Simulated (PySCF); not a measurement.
# Frequency calculation, with input and output: RuCl3

The run: frequency calculation of RuCl3, multiplicity 6. Method and program: UKS-based PBE, Ru def2-SVP with ECP28, Cl def2-SVP; non-relativistic Hamiltonian with a scalar-relativistic core potential; density fitting (PySCF 2.14.0).

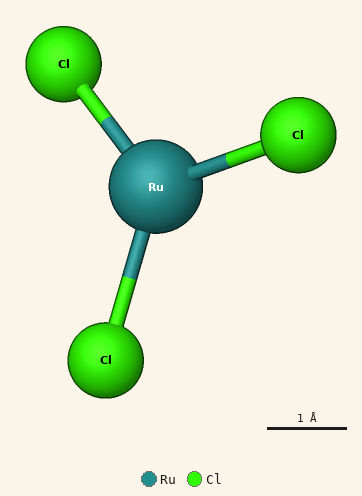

Figure 1. The structure (ball-and-stick view, seen at an oblique angle). Sticks mark near contacts. Bond lengths as drawn: Cl–Ru 2.30 Å.

### The input
```python
from pyscf import gto, scf, dft
mol = gto.M(atom='''
Ru    -0.000000    -0.000000     0.000000
Cl     2.295246    -0.000001     0.000000
Cl    -1.147622     1.987742     0.000000
Cl    -1.147624    -1.987741     0.000000''',
    basis={'Ru': 'def2-SVP', 'Cl': 'def2-SVP'},
    ecp={'Ru': 'def2-SVP'},
    charge=0, spin=5)
mf = dft.UKS(mol, xc='PBE')
mf.grids.atom_grid = (75, 302)
aux = {'Ru': 'def2-universal-JKFIT', 'Cl': 'def2-universal-JKFIT'}
mf = mf.density_fit(auxbasis=aux)
mf.conv_tol = 1e-09
mf.diis_space = 10
mf.max_cycle = 60
mf.verbose = 4
mf.kernel()
```

The script is an equivalent of the set-up of the self-consistent field. The run itself was carried out by a driver, which started from the orbitals of the step before it where there was one and computed the further properties.

Machine: 2 threads of Intel Xeon (Sapphire Rapids), 64 GiB of memory available, shared host.

Launch command:
```bash
OMP_NUM_THREADS=2 python axn.py task.json out
```

### Log
```
init E= -1474.58337803946
  alpha nocc = 36  HOMO = -0.228862190012167  LUMO = -0.0271497127656169
  beta  nocc = 31  HOMO = -0.284838708981759  LUMO = -0.226336469024167
  HOMO = -0.228862190012  LUMO = -0.226336469024  gap/eV = 0.06873
cycle= 1 E= -1474.58337803923  delta_E= 2.27e-10  |g|= 2.01e-05  |ddm|= 2.22e-05
  alpha nocc = 36  HOMO = -0.22885662305806  LUMO = -0.0271469456105529
  beta  nocc = 31  HOMO = -0.28483964330396  LUMO = -0.226325559157195
  HOMO = -0.228856623058  LUMO = -0.226325559157  gap/eV = 0.06887
cycle= 2 E= -1474.58337803233  delta_E= 6.91e-09  |g|= 0.000112  |ddm|= 0.000123
  alpha nocc = 36  HOMO = -0.228861324622031  LUMO = -0.027149286368015
  beta  nocc = 31  HOMO = -0.284838831338205  LUMO = -0.226334811663198
  HOMO = -0.228861324622  LUMO = -0.226334811663  gap/eV = 0.06875
cycle= 3 E= -1474.58337803946  delta_E= -7.13e-09  |g|= 1.9e-06  |ddm|= 0.000104
  alpha nocc = 36  HOMO = -0.228861327740963  LUMO = -0.0271492847248062
  beta  nocc = 31  HOMO = -0.284838836956652  LUMO = -0.226334799682881
  HOMO = -0.228861327741  LUMO = -0.226334799683  gap/eV = 0.06875
cycle= 4 E= -1474.58337803946  delta_E= -5.91e-12  |g|= 2.85e-07  |ddm|= 3.11e-06
  alpha nocc = 36  HOMO = -0.228861336102551  LUMO = -0.0271492900663482
  beta  nocc = 31  HOMO = -0.284838844237169  LUMO = -0.226334810826019
  HOMO = -0.228861336103  LUMO = -0.226334810826  gap/eV = 0.06875
Extra cycle  E= -1474.58337803946  delta_E= 4.55e-12  |g|= 5.91e-07  |ddm|= 1.07e-06
converged SCF energy = -1474.58337803946  <S^2> = 8.7548037  2S+1 = 6.001601
```

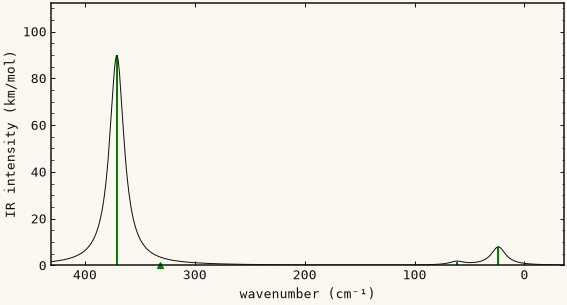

Figure 2. Harmonic infrared spectrum, unscaled: sticks (degenerate modes added up, dark ones marked on the axis) with a Lorentzian envelope of 16 cm⁻¹ full width, scaled to the tallest stick. 6 modes from 24 to 371 cm⁻¹, none imaginary. The strongest line is at 371 cm⁻¹ (90 km/mol). All modes, in cm⁻¹ (km/mol): 24 (7.8), 62 (0.7), 62 (0.7), 332 (0.0), 371 (45), 371 (45).

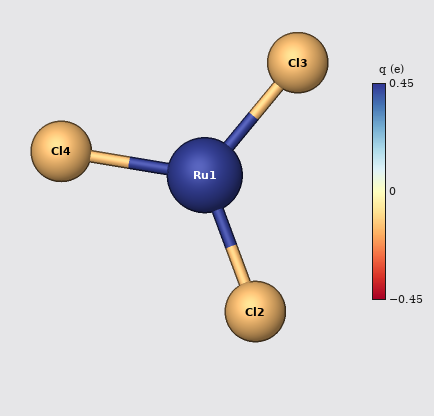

Figure 3. Mulliken charges, as the colour of each atom (ball-and-stick view, seen at a tilt; atoms are numbered from 1 in the order of the input). By element: Ru +0.43 and Cl −0.14 e.

### Summary

```json
{"quantity": "outcome", "value": "converged"}
{"quantity": "total energy", "value": "−1474.583378 hartree"}
{"quantity": "⟨S²⟩", "value": "8.755"}
{"quantity": "zero-point energy", "value": "0.002781 hartree"}
{"quantity": "dipole moment", "value": "0.00 D"}
{"quantity": "wavenumbers, lowest and highest", "value": "24 and 371 cm⁻¹"}
{"quantity": "wall time", "value": "35 s (CPU time 65 s)"}
{"quantity": "peak memory", "value": "0.92 GiB"}
```

### Notes

Checks after the run noted: a mode under 25 cm-1 is near the numerical noise.
